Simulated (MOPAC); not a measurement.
# CH5OPS (SMILES OCSP) at 5 levels

We compute a comparison of 5 runs (AM1, PM3, PM6, PM6-ORG, PM7) of CH5OPS. 

Program for the calculation: MOPAC 23.2.5.

3 further runs of the same task are left out: 3 set aside as unsound or not needed.

## 1. The system as given

CH5OPS: 9 atoms, total charge 0, spin state singlet. As SMILES, `OCSP`. The coordinates come from a GFN2-xTB relaxation. This is one conformer, not always the lowest.

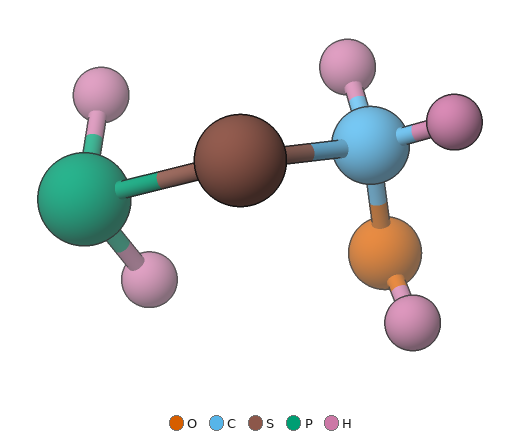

Viewed from a chosen angle; oxygen orange, carbon blue, sulfur brown, phosphorus teal, hydrogen pink.

## 2. Energy and forces at AM1 (run 1)

Contents of calc.mop:

```
AM1 DISP GRADIENTS BONDS 1SCF AUX(PRECISION=6) THREADS=1
gradient of CH5OPS

O -0.713700 1 0.559970 1 -1.113320 1
C 0.437490 1 0.826630 1 -0.403360 1
S 1.306130 1 -0.715220 1 0.147140 1
P -0.184160 1 -1.659390 1 1.279000 1
H -0.490580 1 0.124750 1 -1.945990 1
H 0.153240 1 1.393190 1 0.483940 1
H 1.188480 1 1.374770 1 -0.978550 1
H -1.236960 1 -1.338250 1 0.423930 1
H -0.459940 1 -0.566450 1 2.107200 1
```

Launch:

```bash
$ mopac calc.mop
```

calc.out:

```text
MOPAC v23.2.5
AM1 CALCULATION RESULTS
[...]
           Empirical Formula: C H5 O S P  =     9 atoms
      MOLECULAR POINT GROUP   :   C1
[...]
     SCF FIELD WAS ACHIEVED
[...]
                              SUM =        -27.98215 KCAL/MOL = FINAL HEAT OF FORMATION
          TOTAL ENERGY            =       -838.72630 EV
          ELECTRONIC ENERGY       =      -2460.83558 EV
          CORE-CORE REPULSION     =       1622.10928 EV
          COSMO AREA              =        117.37 SQUARE ANGSTROMS
          COSMO VOLUME            =        106.63 CUBIC ANGSTROMS
          GRADIENT NORM           =         70.79348          =       23.59783 PER ATOM
          IONIZATION POTENTIAL    =          9.362724 EV
          HOMO LUMO ENERGIES (EV) =         -9.363 -0.967
          NO. OF FILLED LEVELS    =         13
          MOLECULAR WEIGHT        =         96.0837         POINT GROUP:  C1
[...]
                             CARTESIAN COORDINATES
   1    O       -0.713700000     0.559970000    -1.113320000
   2    C        0.437490000     0.826630000    -0.403360000
   3    S        1.306130000    -0.715220000     0.147140000
   4    P       -0.184160000    -1.659390000     1.279000000
   5    H       -0.490580000     0.124750000    -1.945990000
   6    H        0.153240000     1.393190000     0.483940000
   7    H        1.188480000     1.374770000    -0.978550000
   8    H       -1.236960000    -1.338250000     0.423930000
   9    H       -0.459940000    -0.566450000     2.107200000
           Empirical Formula: C H5 O S P  =     9 atoms
      MOLECULAR POINT GROUP   :   C1
[...]
              NET ATOMIC CHARGES AND DIPOLE CONTRIBUTIONS
  ATOM NO.   TYPE          CHARGE      No. of ELECS.   s-Pop       p-Pop
    1          O          -0.313190        6.3132     1.86163     4.45156
    2          C          -0.073648        4.0736     1.23939     2.83426
    3          S          -0.205020        6.2050     1.92225     4.28277
    4          P           0.098284        4.9017     1.81250     3.08921
    5          H           0.225989        0.7740     0.77401
    6          H           0.124086        0.8759     0.87591
    7          H           0.106526        0.8935     0.89347
    8          H           0.028225        0.9718     0.97177
    9          H           0.008747        0.9913     0.99125
 DIPOLE           X         Y         Z       TOTAL
 POINT-CHG.    -0.474     0.250     0.098     0.545
 HYBRID        -0.973     2.075    -0.934     2.474
 SUM           -1.447     2.325    -0.836     2.863
[...]
 * JOB ENDED NORMALLY *
[...]
```

It took 0.04 s on 1 thread of Arm Neoverse V2, shared host.

## 3. Energy and gradient at PM3 (run 2)

Contents of job.mop:

```
DISP BONDS GRADIENTS 1SCF PM3 AUX(PRECISION=6) T=10M THREADS=1
CH5OPS gradient

O     -0.713700 +1     0.559970 +1    -1.113320 +1
C      0.437490 +1     0.826630 +1    -0.403360 +1
S      1.306130 +1    -0.715220 +1     0.147140 +1
P     -0.184160 +1    -1.659390 +1     1.279000 +1
H     -0.490580 +1     0.124750 +1    -1.945990 +1
H      0.153240 +1     1.393190 +1     0.483940 +1
H      1.188480 +1     1.374770 +1    -0.978550 +1
H     -1.236960 +1    -1.338250 +1     0.423930 +1
H     -0.459940 +1    -0.566450 +1     2.107200 +1
```

Launch:

```bash
$ mopac job.mop
```

job.out:

```text
MOPAC v23.2.5
PM3 CALCULATION RESULTS
[...]
           Empirical Formula: C H5 O S P  =     9 atoms
      MOLECULAR POINT GROUP   :   C1
[...]
     SCF FIELD WAS ACHIEVED
[...]
                              SUM =        -32.85859 KCAL/MOL = FINAL HEAT OF FORMATION
          TOTAL ENERGY            =       -796.22292 EV
          ELECTRONIC ENERGY       =      -2369.90434 EV
          CORE-CORE REPULSION     =       1573.68141 EV
          COSMO AREA              =        117.37 SQUARE ANGSTROMS
          COSMO VOLUME            =        106.63 CUBIC ANGSTROMS
          GRADIENT NORM           =         57.38057          =       19.12686 PER ATOM
          IONIZATION POTENTIAL    =          9.396543 EV
          HOMO LUMO ENERGIES (EV) =         -9.397 -1.252
          NO. OF FILLED LEVELS    =         13
          MOLECULAR WEIGHT        =         96.0837         POINT GROUP:  C1
[...]
                             CARTESIAN COORDINATES
   1    O       -0.713700000     0.559970000    -1.113320000
   2    C        0.437490000     0.826630000    -0.403360000
   3    S        1.306130000    -0.715220000     0.147140000
   4    P       -0.184160000    -1.659390000     1.279000000
   5    H       -0.490580000     0.124750000    -1.945990000
   6    H        0.153240000     1.393190000     0.483940000
   7    H        1.188480000     1.374770000    -0.978550000
   8    H       -1.236960000    -1.338250000     0.423930000
   9    H       -0.459940000    -0.566450000     2.107200000
           Empirical Formula: C H5 O S P  =     9 atoms
      MOLECULAR POINT GROUP   :   C1
[...]
              NET ATOMIC CHARGES AND DIPOLE CONTRIBUTIONS
  ATOM NO.   TYPE          CHARGE      No. of ELECS.   s-Pop       p-Pop
    1          O          -0.291204        6.2912     1.80460     4.48661
    2          C           0.003570        3.9964     1.16501     2.83142
    3          S          -0.288705        6.2887     1.93299     4.35571
    4          P           0.483958        4.5160     1.72802     2.78802
    5          H           0.207210        0.7928     0.79279
    6          H           0.083041        0.9170     0.91696
    7          H           0.069740        0.9303     0.93026
    8          H          -0.124336        1.1243     1.12434
    9          H          -0.143274        1.1433     1.14327
 DIPOLE           X         Y         Z       TOTAL
 POINT-CHG.    -0.207    -1.305     0.545     1.429
 HYBRID        -1.316     2.505    -0.976     2.993
 SUM           -1.523     1.200    -0.431     1.987
[...]
 * JOB ENDED NORMALLY *
[...]
```

Wall time 0.04 s (1 thread of Arm Neoverse V2, shared host).

Run 3 isn't shown in full; the table further down has it.

## 4. Energy and gradient at PM6-ORG (run 4)

Contents of input.mop:

```
DISP GRADIENTS BONDS 1SCF PM6-ORG THREADS=1 AUX(PRECISION=6)
job CH5OPS
OCSP
O -0.713700 1 0.559970 1 -1.113320 1
C 0.437490 1 0.826630 1 -0.403360 1
S 1.306130 1 -0.715220 1 0.147140 1
P -0.184160 1 -1.659390 1 1.279000 1
H -0.490580 1 0.124750 1 -1.945990 1
H 0.153240 1 1.393190 1 0.483940 1
H 1.188480 1 1.374770 1 -0.978550 1
H -1.236960 1 -1.338250 1 0.423930 1
H -0.459940 1 -0.566450 1 2.107200 1
```

Launch:

```bash
$ mopac input.mop
```

input.out:

```text
MOPAC v23.2.5
PM6-ORG CALCULATION RESULTS
[...]
           Empirical Formula: C H5 O S P  =     9 atoms
      MOLECULAR POINT GROUP   :   C1
[...]
     SCF FIELD WAS ACHIEVED
[...]
                              SUM =        -45.17466 KCAL/MOL = FINAL HEAT OF FORMATION
          TOTAL ENERGY            =       -809.63581 EV
          ELECTRONIC ENERGY       =      -2430.22543 EV
          CORE-CORE REPULSION     =       1620.58962 EV
          COSMO AREA              =        117.37 SQUARE ANGSTROMS
          COSMO VOLUME            =        106.63 CUBIC ANGSTROMS
          GRADIENT NORM           =         69.57123          =       23.19041 PER ATOM
          IONIZATION POTENTIAL    =          9.442046 EV
          HOMO LUMO ENERGIES (EV) =         -9.442 -0.422
          NO. OF FILLED LEVELS    =         13
          MOLECULAR WEIGHT        =         96.0837         POINT GROUP:  C1
[...]
                             CARTESIAN COORDINATES
   1    O       -0.713700000     0.559970000    -1.113320000
   2    C        0.437490000     0.826630000    -0.403360000
   3    S        1.306130000    -0.715220000     0.147140000
   4    P       -0.184160000    -1.659390000     1.279000000
   5    H       -0.490580000     0.124750000    -1.945990000
   6    H        0.153240000     1.393190000     0.483940000
   7    H        1.188480000     1.374770000    -0.978550000
   8    H       -1.236960000    -1.338250000     0.423930000
   9    H       -0.459940000    -0.566450000     2.107200000
           Empirical Formula: C H5 O S P  =     9 atoms
      MOLECULAR POINT GROUP   :   C1
[...]
              NET ATOMIC CHARGES AND DIPOLE CONTRIBUTIONS
  ATOM NO.   TYPE          CHARGE      No. of ELECS.   s-Pop       p-Pop       d-Pop
    1          O          -0.569594        6.5696     1.89249     4.67710
    2          C           0.307590        3.6924     1.01139     2.68102
    3          S          -0.417773        6.4178     1.93709     4.38992     0.09077
    4          P           0.335280        4.6647     1.76608     2.86947     0.02917
    5          H           0.329071        0.6709     0.67093
    6          H           0.059087        0.9409     0.94091
    7          H           0.046440        0.9536     0.95356
    8          H          -0.036086        1.0361     1.03609
    9          H          -0.054015        1.0540     1.05402
 DIPOLE           X         Y         Z       TOTAL
 POINT-CHG.    -0.452    -0.270     0.438     0.684
 HYBRID        -0.422     1.208    -0.782     1.500
 SUM           -0.873     0.939    -0.344     1.327
[...]
 * JOB ENDED NORMALLY *
[...]
```

It took 0.04 s on 1 thread of Arm Neoverse V2, shared host.

## 5. Energy and forces at PM7 (run 5)

Contents of job.mop:

```
PM7 1SCF DISP GRADIENTS BONDS AUX(PRECISION=9) THREADS=1
CH5OPS, PM7

O -0.713700 1 0.559970 1 -1.113320 1
C 0.437490 1 0.826630 1 -0.403360 1
S 1.306130 1 -0.715220 1 0.147140 1
P -0.184160 1 -1.659390 1 1.279000 1
H -0.490580 1 0.124750 1 -1.945990 1
H 0.153240 1 1.393190 1 0.483940 1
H 1.188480 1 1.374770 1 -0.978550 1
H -1.236960 1 -1.338250 1 0.423930 1
H -0.459940 1 -0.566450 1 2.107200 1
```

Launch:

```bash
$ mopac job.mop
```

job.out:

```text
MOPAC v23.2.5
PM7 CALCULATION RESULTS
[...]
           Empirical Formula: C H5 O S P  =     9 atoms
      MOLECULAR POINT GROUP   :   C1
[...]
     SCF FIELD WAS ACHIEVED
[...]
                              SUM =        -25.25639 KCAL/MOL = FINAL HEAT OF FORMATION
          TOTAL ENERGY            =       -837.20672 EV
          ELECTRONIC ENERGY       =      -2330.94681 EV
          CORE-CORE REPULSION     =       1493.74009 EV
          COSMO AREA              =        117.37 SQUARE ANGSTROMS
          COSMO VOLUME            =        106.63 CUBIC ANGSTROMS
          GRADIENT NORM           =        128.86660          =       42.95553 PER ATOM
          IONIZATION POTENTIAL    =         10.416739 EV
          HOMO LUMO ENERGIES (EV) =        -10.417 -1.694
          NO. OF FILLED LEVELS    =         13
          MOLECULAR WEIGHT        =         96.0837         POINT GROUP:  C1
[...]
                             CARTESIAN COORDINATES
   1    O       -0.713700000     0.559970000    -1.113320000
   2    C        0.437490000     0.826630000    -0.403360000
   3    S        1.306130000    -0.715220000     0.147140000
   4    P       -0.184160000    -1.659390000     1.279000000
   5    H       -0.490580000     0.124750000    -1.945990000
   6    H        0.153240000     1.393190000     0.483940000
   7    H        1.188480000     1.374770000    -0.978550000
   8    H       -1.236960000    -1.338250000     0.423930000
   9    H       -0.459940000    -0.566450000     2.107200000
           Empirical Formula: C H5 O S P  =     9 atoms
      MOLECULAR POINT GROUP   :   C1
[...]
              NET ATOMIC CHARGES AND DIPOLE CONTRIBUTIONS
  ATOM NO.   TYPE          CHARGE      No. of ELECS.   s-Pop       p-Pop       d-Pop
    1          O          -0.492192        6.4922     1.83910     4.65310
    2          C          -0.024967        4.0250     1.10132     2.92365
    3          S          -0.023185        6.0232     1.89304     4.03185     0.09830
    4          P          -0.413925        5.4139     1.79342     3.57195     0.04856
    5          H           0.329776        0.6702     0.67022
    6          H           0.163275        0.8367     0.83673
    7          H           0.152630        0.8474     0.84737
    8          H           0.163052        0.8369     0.83695
    9          H           0.145536        0.8545     0.85446
 DIPOLE           X         Y         Z       TOTAL
 POINT-CHG.     0.780     2.810    -1.494     3.276
 HYBRID        -0.704     0.210    -0.262     0.780
 SUM            0.076     3.020    -1.756     3.494
[...]
 * JOB ENDED NORMALLY *
[...]
```

It took 0.04 s on 1 thread of Arm Neoverse V2, shared host.

## 6. Overview of the runs

```csv
run,level,heat of formation (kcal/mol),dipole moment (D),HOMO energy (eV),LUMO energy (eV),wall time
1,AM1,-27.98,2.86,-9.36,-0.97,0.04 s
2,PM3,-32.86,1.99,-9.40,-1.25,0.04 s
3,PM6,-54.12,2.04,-9.57,-0.20,0.04 s
4,PM6-ORG,-45.17,1.33,-9.44,-0.42,0.04 s
5,PM7,-25.26,3.49,-10.42,-1.69,0.04 s
```

## 7. What came out

```
                                        quantity           value
                             run 5: total energy    -30.76678 Eh
                            run 5: dipole moment          3.49 D
                              run 5: HOMO energy       -10.42 eV
                              run 5: LUMO energy        -1.69 eV
                            run 5: HOMO–LUMO gap         8.72 eV
                        run 5: dispersion energy    -1.14 kJ/mol
run 5: heat of formation at this unrelaxed shape  -25.3 kcal/mol
                 run 5: largest force on an atom      3.057 eV/Å
```

The dipole moment (its size) runs from 1.33 D (PM6-ORG) to 3.49 D (PM7). The HOMO–LUMO gap runs from 8.14 eV (PM3) to 9.38 eV (PM6). Force-field and semi-empirical energies have zeros of their own, so their totals don't compare. All runs together took 0.2 s, the longest 0.04 s.
